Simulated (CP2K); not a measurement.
Acetic acid has these distinct O atoms: O3 (bonded to C and H) and O4 (bonded to C).

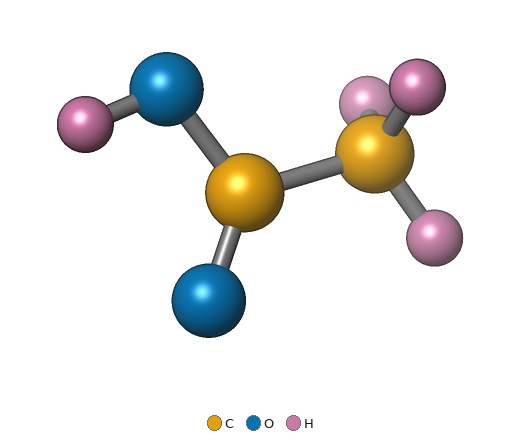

The molecule (carbon orange, oxygen blue, hydrogen pink).

```xyz
8

C    -0.9587   -0.1457    0.0144
C     0.4635    0.2992   -0.1911
O     1.3443   -0.4717    0.5304
O     0.8386    1.2192   -0.8974
H    -1.6299    0.4989   -0.5585
H    -1.0759   -1.1897   -0.3054
H    -1.2128   -0.1034    1.0816
H     2.2308   -0.1069    0.3260
```

Their partial O K spectra (CP2K XAS_TDP, all-electron GAPW, PBEh(45%), aug-cc-pVDZ, TDA, GW2X-corrected core level, no relativity) are given in random order, each times the number of alike atoms.

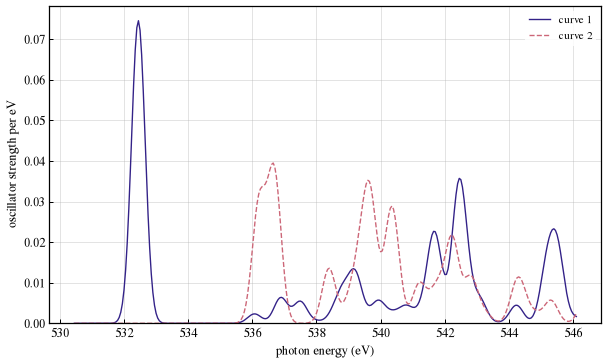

Gaussian full width 0.5 eV, oscillator strength per eV, alike atoms added, rows of zeros left out.

Q: Which curve belongs to which atom?

Curve 1: O4 (bonded to C), leading line at 532.45 eV (f = 0.040 an atom), ionisation energy 537.98 eV, term value 5.53 eV. Curve 2: O3 (bonded to C and H), leading line at 536.21 eV (f = 0.016 an atom), ionisation energy 539.82 eV, term value 3.61 eV. The leading line of an atom is its first one with 35 % of the strongest within 2.5 eV of its lowest line over the strength cut. A line lies at the core ionisation energy, which rises as an atom loses charge to its neighbours or to a π system, less the term value, which is large for a low π* or σ* orbital with weight on that atom.

Measured cost: 14 s on 2 threads of Arm Neoverse V2, shared host (CP2K, core-level spectrum, PBEh(45%), all-electron, C2H4O2, 8 atoms, basis aug-cc-pVDZ).

[Banner, clock and machine lines of the logs are left out without a mark of their own.]

[Logs are printed without paths, hosts, clocks, repeated set-up lines and the standing remarks that a program may print on its own settings, such as how far it seeks lower states.]

[Hosts, paths, dates, database ids (printed as entryN), source tags and the programs' standing remarks are cut or masked in the printed files.]
